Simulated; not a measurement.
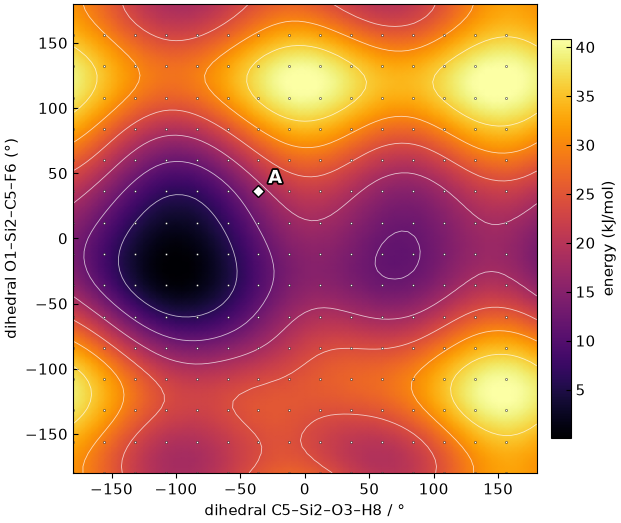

CH₅FO₃Si, SMILES O[Si](O)(O)CF. The first coordinate is: dihedral C5–Si2–O3–H8; the second: dihedral O1–Si2–C5–F6. Nothing is relaxed (all other coordinates rigid). The scan uses a 15 × 15 grid. Points are written as (first, second). Energies are in kJ/mol, from the relaxed molecule at the same level. All numbers below come from an electronic-structure code, RKS B3LYP-D4/def2-SVP.

Drawn: a smooth colour map with a few white contour lines, dots at the grid points, the point A. Between grid points the surface is interpolated.

**Which way does the force act at A, and how strong is it?**

A, at (−36°, 36°), is not a stationary point. The computed force is 0.22 kJ/mol for each degree towards smaller values of dihedral C5–Si2–O3–H8 and 0.21 kJ/mol for each degree towards smaller values of dihedral O1–Si2–C5–F6.

Cost: the run behind this (11 atoms in its input) took 30 min on one thread of Intel Xeon Platinum 8259CL (Skylake/Cascade Lake). The host was shared with other jobs. The program was a development build.
